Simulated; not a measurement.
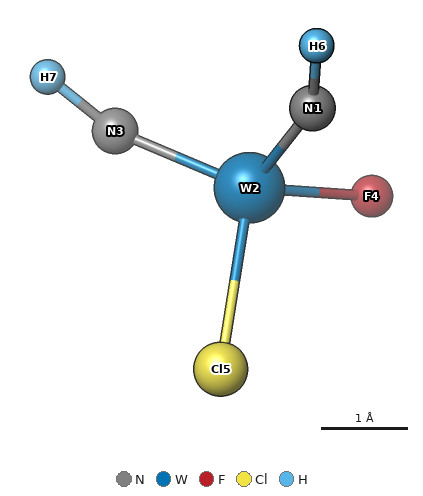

Fig. 1: The input geometry of run A (ball-and-stick view, seen at a tilt; atoms are numbered from 1 in the order of the input). Sticks mark near contacts.

## Two runs on WN2H2ClF

System: WN2H2ClF.
Method of run A: RKS PBE0-D4/def2-SVP.

Text and figures count atoms from 1; the logs count them from 0 in places.

**Input file, run A**
```yaml
crystal:
  periodic: [false, false, false]
  atoms:
    - { symbol: "N", position_ang: [-1.167453, 0.513254, 0.761098] }
    - { symbol: W, position_ang: [-0.106313, 0.000474, -0.515269] }
    - { symbol: "N", position_ang: [1.289835, -0.764995, 0.17967] }
    - { symbol: F, position_ang: [-1.344663, -0.753009, -1.600844] }
    - { symbol: Cl, position_ang: [0.628743, 1.896795, -1.578005] }
    - { symbol: H, position_ang: [-1.460236, 0.652049, 1.723522] }
    - { symbol: H, position_ang: [1.890486, -1.090982, 0.930803] }
basis:
  gaussian: { orbitals: def2-SVP }
hamiltonian:
  xc: pbe0
  dispersion: d4
output:
  forces: true
```

Command:
```bash
dft run input.yaml --threads 1 --pin off --max-ram 2560MiB --backend cpu --events-out ev --progress --plain --runs-dir out
```

Hardware: 1 thread of Arm Neoverse N1, 98 GiB of memory available, shared host.

**Output (run A)**
```
Engine: dft, aarch64-unknown-linux-gnu
Functional definition: PBE0
  parameter a = 0.25
  parameter kappa = 0.804
  parameter beta = 0.06672455060314922
  exchange = (1 - a)*pbe_x(kappa = kappa, mu = beta*pi^2/3) + a*exact_x
  correlation = pbe_c(beta = beta)
991 factors; integrals over basis functions are off by at most 8.6e-4 eV
mean field evaluation 1: about -20045.7526 eV, gradient 9.2e1 eV
mean field evaluation 2: about -19888.1227 eV, gradient 2.6e2 eV
mean field evaluation 4: about -20061.7642 eV, gradient 1.9e1 eV
mean field evaluation 8: about -20062.4416 eV, gradient 8.7e-1 eV
mean field evaluation 16: about -20062.6326 eV, gradient 5.3e-4 eV
mean field -20062.63264609 eV, -737.2881508031 hartree, gradient 8.4e-5 eV, S^2 0.000000; 0 other end points of the search recorded, 0 dependent functions left out
the calculation of the forces begins
reference -20062.63269450 eV, -737.2881525821 hartree; 28, 28 occupied and 74, 74 virtual orbitals, 991 factors
Total energy: -20062.80337525 eV, -737.2944249837 hartree
Atom 0 at    -1.167453     0.513254     0.761098 Å, force     0.339412     0.177706     0.206949 eV/Å
Atom 1 at    -0.106313     0.000474    -0.515269 Å, force     0.232981     2.849933     1.368415 eV/Å
Atom 2 at     1.289835    -0.764995     0.179670 Å, force     0.356050    -0.835938     0.110694 eV/Å
Atom 3 at    -1.344663    -0.753009    -1.600844 Å, force    -1.125672    -2.064898    -1.772595 eV/Å
Atom 4 at     0.628743     1.896795    -1.578005 Å, force     0.094472    -0.027280     0.157060 eV/Å
Atom 5 at    -1.460236     0.652049     1.723522 Å, force     0.073803     0.011137     0.028444 eV/Å
Atom 6 at     1.890486    -1.090982     0.930803 Å, force     0.028955    -0.110660    -0.098969 eV/Å
Dipole moment:     0.120098    -0.216191     0.535223 e Å
```

For run B the input was changed thus:
```diff
-    - { symbol: F, position_ang: [-1.344663, -0.753009, -1.600844] }
+    - { symbol: F, position_ang: [-0.849644, -1.045466, -1.361341] }
```

Predict how the results change.

With the same method and basis, run B lies 62.8 kcal/mol higher. The largest force goes from 3.170 to 25.175 eV/Å.

**Output (run B)**
```
Engine: dft, aarch64-unknown-linux-gnu
Functional definition: PBE0
  parameter a = 0.25
  parameter kappa = 0.804
  parameter beta = 0.06672455060314922
  exchange = (1 - a)*pbe_x(kappa = kappa, mu = beta*pi^2/3) + a*exact_x
  correlation = pbe_c(beta = beta)
991 factors; integrals over basis functions are off by at most 8.3e-4 eV
mean field evaluation 1: about -20043.4929 eV, gradient 9.0e1 eV
mean field evaluation 2: about -19918.3212 eV, gradient 2.4e2 eV
mean field evaluation 4: about -20059.3883 eV, gradient 1.3e1 eV
mean field evaluation 8: about -20059.9057 eV, gradient 1.1e0 eV
mean field evaluation 16: about -20059.9086 eV, gradient 2.8e-4 eV
mean field -20059.90857571 eV, -737.1880430631 hartree, gradient 5.3e-5 eV, S^2 0.000000; 0 other end points of the search recorded, 0 dependent functions left out
the calculation of the forces begins
reference -20059.90862307 eV, -737.1880448033 hartree; 28, 28 occupied and 74, 74 virtual orbitals, 991 factors
Total energy: -20060.08193848 eV, -737.1944140271 hartree
Atom 0 at    -1.167453     0.513254     0.761098 Å, force    -0.734721    -0.024187     0.486895 eV/Å
Atom 1 at    -0.106313     0.000474    -0.515269 Å, force    12.221255    17.348827    13.544781 eV/Å
Atom 2 at     1.289835    -0.764995     0.179670 Å, force     0.527057    -0.677530     0.188780 eV/Å
Atom 3 at    -0.849644    -1.045466    -1.361341 Å, force   -12.062063   -16.997193   -13.657082 eV/Å
Atom 4 at     0.628743     1.896795    -1.578005 Å, force     0.057251     0.287421    -0.389550 eV/Å
Atom 5 at    -1.460236     0.652049     1.723522 Å, force     0.001606     0.027972    -0.088461 eV/Å
Atom 6 at     1.890486    -1.090982     0.930803 Å, force    -0.010385     0.034691    -0.085363 eV/Å
Dipole moment:    -0.128406    -0.361434     0.252400 e Å
```

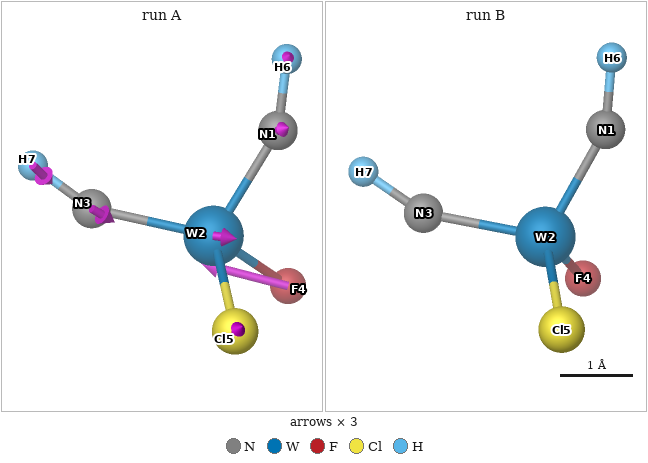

Fig. 2: The two input geometries at one scale (ball-and-stick view, seen at a tilt). The pink arrows on the first give the shifts of the atoms after the best rigid fit, magnified 3 times. The largest move after the best rigid fit is that of F4, 0.42 Å. By element the largest moves are F 0.42 Å, H 0.18 Å, N 0.15 Å, W 0.11 Å, Cl 0.08 Å. Among the contacts that change: W2–F4 1.811 → 1.537 Å.

**The two runs side by side**

| quantity | run A | run B |
| --- | --- | --- |
| outcome | converged | converged |
| total energy (hartree) | −737.294425 | −737.194414 |
| largest force (eV/Å) | 3.170 | 25.175 |
| basis functions | 102 | 102 |
| wall time (shared host) | 10 s | 9.5 s |
